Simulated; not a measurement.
# Zone-centre vibrations of CdF₂

A single layer of CdF₂ with a hexagonal cell, 1.9 Å from its lowest to its highest nuclei, a = 3.440 Å in the plane. The modes were computed with LDA by linear response (a plane-wave cutoff of 420 eV and 12 × 12 × 1 k-points). Each line is drawn with a width of 10 cm⁻¹, chosen for the plot; the lines are those of transverse modes.

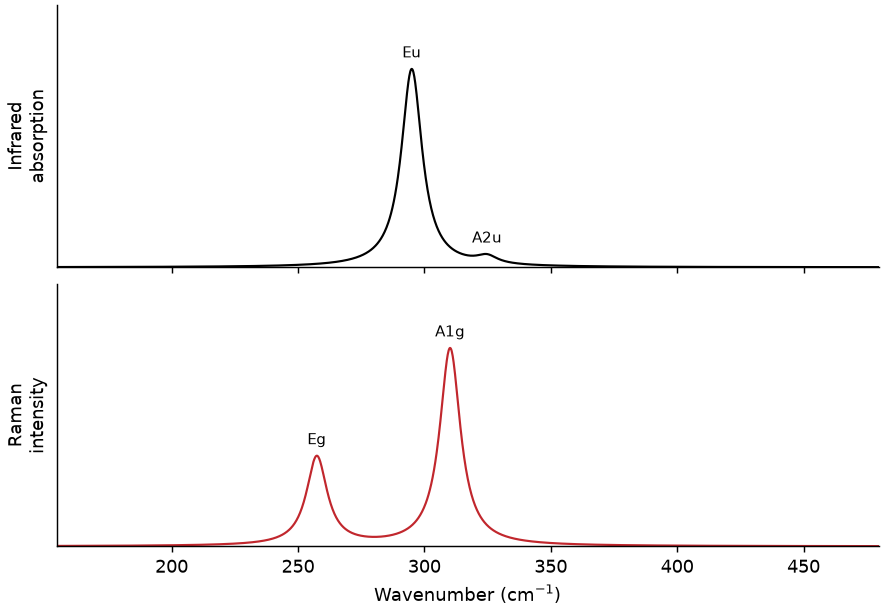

Of the 9 modes at the zone centre three are acoustic. The other 6 lie at four frequencies. In the infrared spectrum the Eu mode at 295.0 cm⁻¹ stands out. The strongest Raman line is the A1g one at 310.2 cm⁻¹. No mode appears in both spectra, as must be in a crystal with inversion symmetry. Away from the zone centre this structure has imaginary frequencies with LDA, so it isn't stable at this level.

Measured cost: 3.9 min on 4 threads of Arm Neoverse V1, shared host (DFPT phonons and Raman tensors, LDA, CdF2, 3 atoms, k-mesh 12×12×1, cutoff 420 eV).
